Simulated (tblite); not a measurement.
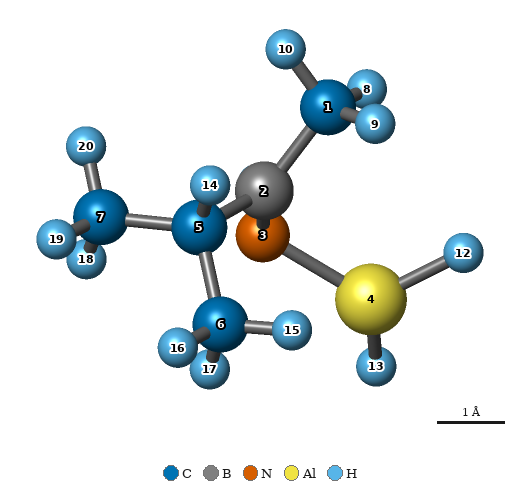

*The starting structure (ball-and-stick view, seen at a tilt; atoms are numbered from 1 in the order of the input). Sticks mark near contacts.*

Bond lengths as drawn: Al–H 1.59 to 1.60 Å, Al–N 1.90 Å, B–C 1.59 to 1.61 Å, B–N 1.54 Å, C–C 1.52 to 1.54 Å, C–H 1.10 to 1.12 Å and H–N 1.05 Å.

**Run report: C4H13AlBN, geometry relaxation**

The run: geometry relaxation of C4H13AlBN, SMILES CB([NH][AlH2])C(C)C. Method and program: GFN2-xTB geometry optimisation, gas phase (tblite 0.8.0).

It belongs to a series of runs on one base structure; here: H on B replaced by iPr.

The input
```
{"job": {"kind": "relax", "xc": "GFN2-xTB", "basis": "xTB"}, "charge": 0, "multiplicity": 1}
C      0.793800     1.931700    -0.719100
B      0.262100     0.434900    -0.609600
N      1.079500    -0.723800    -1.199100
Al     2.632600    -1.023600    -0.146400
C     -1.156900     0.134800     0.091100
C     -0.996100    -0.772700     1.302900
C     -2.120500    -0.480800    -0.934200
H      1.763300     1.971000    -1.248100
H      0.918200     2.357600     0.299200
H      0.038200     2.536500    -1.275400
H      1.365800    -0.437700    -2.164000
H      3.498400     0.227500     0.314900
H      3.475300    -2.355600    -0.399000
H     -1.581400     1.102400     0.423400
H     -0.306500    -0.296900     2.045700
H     -1.976500    -0.922800     1.813200
H     -0.584300    -1.761200     1.014700
H     -1.743700    -1.470400    -1.291500
H     -3.116900    -0.635900    -0.455700
H     -2.249400     0.195700    -1.795000
```

The first line tells a small driver script what to run in tblite; the rest is the geometry in Å.

Run on 1 CPU thread, shared host.

Launched with:
```bash
OMP_NUM_THREADS=1 python <driver script> task.json out
```

Output
```
step      E/eV     max force
  0    -555.78196    1.970
  1    -556.00005    1.506
  2    -556.16846    1.202
  3    -556.21786    0.704
  4    -556.26435    0.478
  5    -556.27630    0.321
  6    -556.29035    0.245
  7    -556.29496    0.203
  8    -556.30018    0.196
  9    -556.30496    0.225
 10    -556.31260    0.302
 11    -556.32153    0.332
 12    -556.33113    0.391
 13    -556.34117    0.406
 14    -556.35444    0.332
 15    -556.37075    0.435
 16    -556.38818    0.543
 17    -556.40840    0.492
 18    -556.43451    0.382
 19    -556.46995    0.487
 20    -556.51452    0.558
 21    -556.56177    0.887
 22    -556.61546    0.743
 23    -556.65357    1.032
 24    -556.71003    0.558
 25    -556.74953    0.650
 26    -556.79496    0.706
 27    -556.83492    0.631
 28    -556.87402    0.445
 29    -556.90170    0.490
 30    -556.92774    0.486
 31    -556.93079    0.627
 32    -556.97230    0.477
 33    -556.98996    0.324
 34    -557.01785    0.309
 35    -557.02754    0.304
 36    -557.04700    0.295
 37    -557.05987    0.303
 38    -557.06942    0.254
 39    -557.07595    0.242
 40    -557.08297    0.168
 41    -557.08762    0.152
 42    -557.09086    0.154
 43    -557.09343    0.111
 44    -557.09567    0.120
 45    -557.09747    0.108
 46    -557.09899    0.102
 47    -557.10066    0.112
 48    -557.10289    0.151
 49    -557.10583    0.165
 50    -557.10922    0.156
 51    -557.11248    0.131
 52    -557.11522    0.125
 53    -557.11764    0.128
 54    -557.11999    0.101
 55    -557.12247    0.106
 56    -557.12514    0.132
 57    -557.12776    0.127
 58    -557.12996    0.089
 59    -557.13173    0.085
 60    -557.13346    0.087
 61    -557.13546    0.122
 62    -557.13795    0.154
 63    -557.14084    0.158
 64    -557.14445    0.141
 65    -557.14887    0.131
 66    -557.15420    0.158
 67    -557.15856    0.155
 68    -557.16122    0.118
 69    -557.16295    0.105
 70    -557.16427    0.078
 71    -557.16569    0.077
 72    -557.16693    0.067
 73    -557.16853    0.089
 74    -557.17036    0.087
 75    -557.17245    0.098
 76    -557.17439    0.089
 77    -557.17607    0.079
 78    -557.17760    0.069
 79    -557.17892    0.061
 80    -557.17986    0.064
 81    -557.18052    0.058
 82    -557.18113    0.054
 83    -557.18175    0.039
 84    -557.18223    0.036
 85    -557.18242    0.033
 86    -557.18260    0.036
 87    -557.18288    0.036
 88    -557.18327    0.041
 89    -557.18367    0.049
 90    -557.18400    0.046
 91    -557.18429    0.044
 92    -557.18458    0.037
 93    -557.18481    0.025
 94    -557.18494    0.029
 95    -557.18501    0.025
 96    -557.18508    0.022
 97    -557.18516    0.021
 98    -557.18523    0.018
 99    -557.18528    0.015
100    -557.18532    0.016
101    -557.18535    0.015
102    -557.18538    0.012
103    -557.18540    0.010
104    -557.18542    0.010
105    -557.18544    0.011
106    -557.18547    0.012
107    -557.18549    0.011
108    -557.18550    0.010
109    -557.18552    0.010
110    -557.18554    0.011
111    -557.18557    0.014
112    -557.18561    0.013
113    -557.18565    0.011
114    -557.18568    0.010
115    -557.18571    0.013
116    -557.18575    0.014
117    -557.18577    0.010
118    -557.18579    0.012
119    -557.18581    0.014
120    -557.18583    0.012
121    -557.18586    0.012
122    -557.18589    0.014
123    -557.18592    0.015
124    -557.18595    0.013
125    -557.18597    0.011
126    -557.18599    0.011
127    -557.18601    0.013
128    -557.18604    0.020
129    -557.18608    0.026
130    -557.18614    0.027
131    -557.18620    0.020
132    -557.18624    0.015
133    -557.18627    0.018
134    -557.18631    0.021
135    -557.18636    0.022
136    -557.18641    0.015
137    -557.18646    0.012
138    -557.18649    0.011
139    -557.18652    0.014
140    -557.18656    0.016
141    -557.18662    0.016
142    -557.18667    0.018
143    -557.18672    0.019
144    -557.18677    0.018
145    -557.18684    0.019
146    -557.18690    0.018
147    -557.18695    0.014
148    -557.18698    0.014
149    -557.18702    0.015
150    -557.18707    0.018
151    -557.18714    0.020
152    -557.18723    0.017
153    -557.18731    0.024
154    -557.18740    0.021
155    -557.18749    0.021
156    -557.18758    0.025
157    -557.18765    0.026
158    -557.18772    0.021
159    -557.18778    0.014
160    -557.18782    0.013
161    -557.18785    0.009
```

Trajectory as extended XYZ (Å, eV, eV/Å), 5 of the 162 frames kept, from step=0 to step=161
```
20
Properties=species:S:1:pos:R:3:forces:R:3 step=0 energy=-555.78196
C     0.7938    1.9317   -0.7191   -0.2930  -0.0580  -0.3370
B     0.2621    0.4349   -0.6096    0.7530  -1.2710  -0.6990
N     1.0795   -0.7238   -1.1991    0.1520   1.7030   0.9780
Al    2.6326   -1.0236   -0.1464   -0.2800   0.1090  -1.8550
C    -1.1569    0.1348    0.0911    0.4360   0.3790  -0.3080
C    -0.9961   -0.7727    1.3029   -0.0620  -0.1510   0.8880
C    -2.1205   -0.4808   -0.9342   -0.4710  -0.4770   0.0370
H     1.7633    1.9710   -1.2481   -0.4840   0.2280   0.2930
H     0.9182    2.3576    0.2992   -0.1100  -0.1630  -0.7450
H     0.0382    2.5365   -1.2754    0.7180  -0.1670   0.5140
H     1.3658   -0.4377   -2.1640   -0.0330  -0.3160   1.0590
H     3.4984    0.2275    0.3149   -0.3050  -0.3970   0.3000
H     3.4753   -2.3556   -0.3990   -0.4530   0.3350   0.4490
H    -1.5814    1.1024    0.4234   -0.0270  -0.4000  -0.0020
H    -0.3065   -0.2969    2.0457   -0.4510  -0.4350  -0.5510
H    -1.9765   -0.9228    1.8132    0.6660  -0.0220  -0.3440
H    -0.5843   -1.7612    1.0147   -0.1880   0.5650   0.1280
H    -1.7437   -1.4704   -1.2915   -0.2810   0.8720   0.2690
H    -3.1169   -0.6359   -0.4557    0.6540   0.0510  -0.4250
H    -2.2494    0.1957   -1.7950    0.0570  -0.3850   0.3500
20
Properties=species:S:1:pos:R:3:forces:R:3 step=40 energy=-557.08297
C     0.2845    2.2396   -1.1998    0.0140   0.0090  -0.0990
B     0.3668    0.7628   -0.6260   -0.0150   0.0750   0.0530
N     1.5626    0.0130   -0.6472   -0.0340  -0.0220  -0.1630
Al    2.1671   -1.5376    0.0660    0.0180   0.0870   0.0990
C    -0.9273    0.1684    0.1055   -0.0250  -0.0390   0.0200
C    -0.5560   -0.8526    1.1742    0.0070  -0.0330   0.0140
C    -1.9157   -0.4809   -0.8733   -0.0090  -0.0570  -0.0010
H     0.8994    2.3994   -2.0792    0.1170   0.0260  -0.1000
H     0.6388    2.9358   -0.4400   -0.0180   0.0130  -0.0010
H    -0.7285    2.5404   -1.4555   -0.0180  -0.0110   0.0400
H     2.3111    0.4811   -1.1628   -0.0880   0.0160   0.0690
H     3.4520   -1.3454    0.9036   -0.0210  -0.0380   0.0230
H     1.7553   -2.9872   -0.2543   -0.0180  -0.0490  -0.0730
H    -1.4677    0.9895    0.5903    0.0060   0.0030   0.0540
H     0.0318   -0.3887    1.9689   -0.0310  -0.0440  -0.0080
H    -1.4440   -1.3184    1.6002    0.0410   0.0220   0.0990
H     0.0566   -1.6525    0.7252    0.0120  -0.0040   0.0040
H    -1.4914   -1.3900   -1.2947    0.0890   0.0280  -0.0340
H    -2.8263   -0.7546   -0.3415   -0.0560   0.0110  -0.0770
H    -2.1744    0.1886   -1.6917    0.0280   0.0100   0.0820
20
Properties=species:S:1:pos:R:3:forces:R:3 step=80 energy=-557.17986
C     0.2304    2.2370   -1.3038    0.0140  -0.0220   0.0110
B     0.3905    0.8362   -0.5742   -0.0330  -0.0240  -0.0110
N     1.5953    0.1032   -0.6127   -0.0390   0.0160   0.0480
Al    1.9323   -1.5415    0.0730   -0.0080  -0.0040  -0.0040
C    -0.8600    0.1873    0.1976   -0.0050  -0.0140  -0.0190
C    -0.4425   -0.8535    1.2332   -0.0090   0.0150  -0.0140
C    -1.7768   -0.4764   -0.8402   -0.0020  -0.0360  -0.0080
H     0.8376    2.3222   -2.2026    0.0000   0.0030  -0.0190
H     0.5465    3.0385   -0.6383   -0.0110   0.0390   0.0220
H    -0.8021    2.4419   -1.5748    0.0090   0.0400  -0.0110
H     2.3296    0.5756   -1.1348   -0.0040  -0.0210  -0.0110
H     2.7740   -1.6738    1.3589   -0.0020  -0.0100   0.0190
H     1.6721   -2.8053   -0.7853    0.0170   0.0010  -0.0040
H    -1.4514    0.9538    0.7128    0.0380   0.0060  -0.0110
H     0.2912   -0.4434    1.9324    0.0260  -0.0150  -0.0340
H    -1.2937   -1.2255    1.8032   -0.0180  -0.0020  -0.0090
H     0.0168   -1.7240    0.7288    0.0310   0.0370   0.0030
H    -1.2137   -1.2244   -1.3960    0.0260  -0.0420  -0.0020
H    -2.6203   -0.9694   -0.3602   -0.0340   0.0070   0.0200
H    -2.1610    0.2523   -1.5494    0.0070   0.0260   0.0330
20
Properties=species:S:1:pos:R:3:forces:R:3 step=121 energy=-557.18586
C     0.2446    2.2474   -1.2987   -0.0010   0.0030  -0.0010
B     0.3781    0.8276   -0.5990   -0.0040  -0.0050   0.0040
N     1.5777    0.0873   -0.6330    0.0040  -0.0060   0.0040
Al    1.9449   -1.5371    0.0876   -0.0050  -0.0050  -0.0040
C    -0.8679    0.1816    0.1816   -0.0090  -0.0060   0.0040
C    -0.4328   -0.8572    1.2098   -0.0010   0.0010   0.0010
C    -1.8142   -0.4845   -0.8270   -0.0030   0.0000  -0.0040
H     0.8813    2.3555   -2.1750    0.0000  -0.0020  -0.0010
H     0.5427    3.0284   -0.5989   -0.0070  -0.0030   0.0000
H    -0.7755    2.4749   -1.5987    0.0040  -0.0050   0.0020
H     2.3121    0.5460   -1.1671    0.0000   0.0010  -0.0020
H     2.7306   -1.6364    1.4132    0.0070  -0.0020   0.0050
H     1.7765   -2.8132   -0.7753    0.0050   0.0070   0.0030
H    -1.4400    0.9552    0.7067    0.0030   0.0060  -0.0010
H     0.3032   -0.4427    1.9039    0.0010  -0.0060  -0.0050
H    -1.2768   -1.2467    1.7794    0.0070   0.0050  -0.0040
H     0.0412   -1.7149    0.6958    0.0000   0.0080   0.0020
H    -1.2825   -1.2740   -1.3577   -0.0050   0.0070  -0.0010
H    -2.6750   -0.9246   -0.3246    0.0050   0.0010  -0.0040
H    -2.1733    0.2380   -1.5553   -0.0010   0.0020   0.0010
20
Properties=species:S:1:pos:R:3:forces:R:3 step=161 energy=-557.18785
C     0.2410    2.2111   -1.3378    0.0020  -0.0030   0.0020
B     0.3845    0.8082   -0.6065    0.0000   0.0010   0.0030
N     1.5913    0.0791   -0.6155   -0.0040  -0.0010   0.0010
Al    1.9988   -1.5156    0.1493    0.0030  -0.0050   0.0010
C    -0.8607    0.1769    0.1889    0.0060   0.0060  -0.0030
C    -0.4249   -0.9158    1.1591    0.0000   0.0060  -0.0050
C    -1.8793   -0.4065   -0.8003    0.0020   0.0030   0.0060
H     0.9619    2.3558   -2.1405   -0.0020  -0.0010  -0.0030
H     0.4027    3.0158   -0.6208   -0.0010   0.0000   0.0030
H    -0.7524    2.3661   -1.7516    0.0000   0.0010  -0.0030
H     2.3226    0.5323   -1.1586    0.0010   0.0040  -0.0020
H     2.7566   -1.5639    1.4945    0.0000   0.0000   0.0010
H     1.9199   -2.8095   -0.6983    0.0000   0.0020   0.0000
H    -1.3763    0.9533    0.7663    0.0020  -0.0050   0.0000
H     0.3359   -0.5450    1.8533   -0.0030  -0.0020  -0.0020
H    -1.2624   -1.3129    1.7327    0.0040  -0.0010  -0.0030
H     0.0220   -1.7567    0.5964   -0.0020   0.0000   0.0070
H    -1.4075   -1.1830   -1.4005   -0.0010   0.0040   0.0020
H    -2.7265   -0.8444   -0.2738   -0.0040  -0.0010  -0.0050
H    -2.2524    0.3652   -1.4685    0.0000  -0.0050   0.0010
```

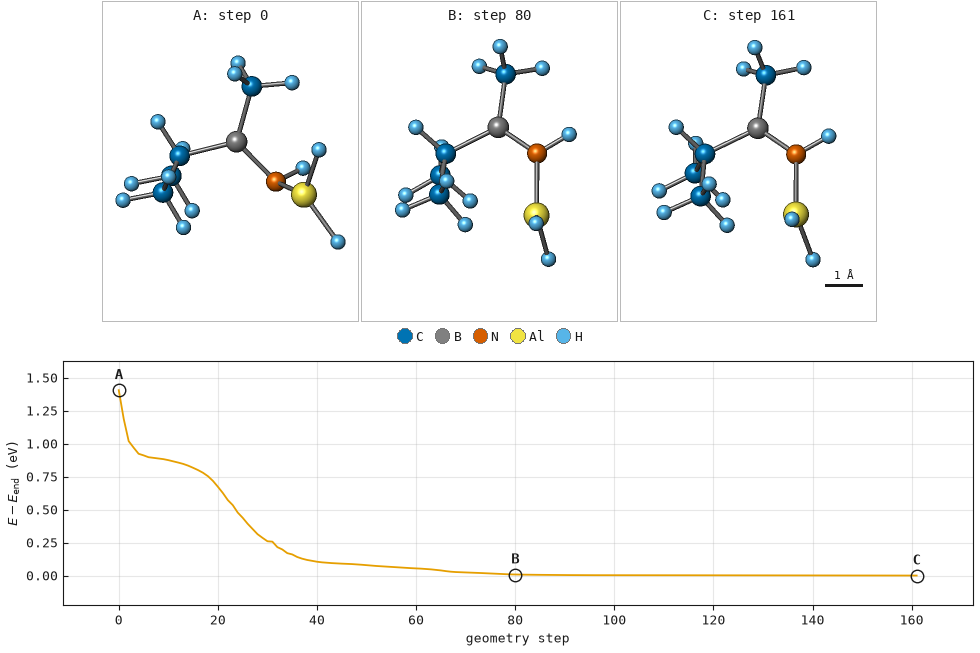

*Frames of the relaxation (ball-and-stick view, seen at a tilt) above the curves, on which the letters mark them (steps are counted from 0).*

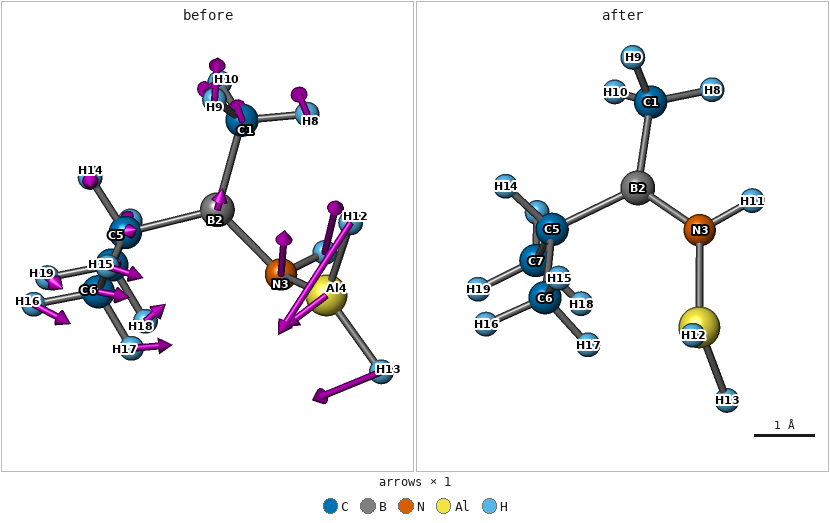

*Before (left) and after (right) the relaxation, at one scale (ball-and-stick view, seen at a tilt). The pink arrows give the displacements, at true length.*

The largest move after the best rigid fit is that of H12, 2.32 Å. By element the largest moves are H 2.32 Å, N 1.13 Å, Al 0.89 Å, C 0.86 Å, B 0.39 Å. Among the contacts that change: B2–N3 1.536 → 1.410 Å, N3–Al4 1.900 → 1.815 Å, Al4–H13 1.596 → 1.549 Å, Al4–H12 1.590 → 1.545 Å. Among the angles that change: B2–N3–Al4 110.0° → 130.1°, Al4–N3–H11 109.3° → 117.1°, B2–N3–H11 107.1° → 112.8°. The energy falls by 1.406 eV in 161 geometry steps. Largest force component: 1.9 eV/Å at the start, 0.007 eV/Å at the end. (Atoms are counted from 1 in the order of the input.)

Summary

| quantity | value |
| --- | --- |
| outcome | converged |
| total energy | −557.1878 eV |
| wall time | 1.3 s |
| peak memory | 0.18 GiB |

Hardware: one thread of Arm Neoverse V1. The machine was shared with other jobs.
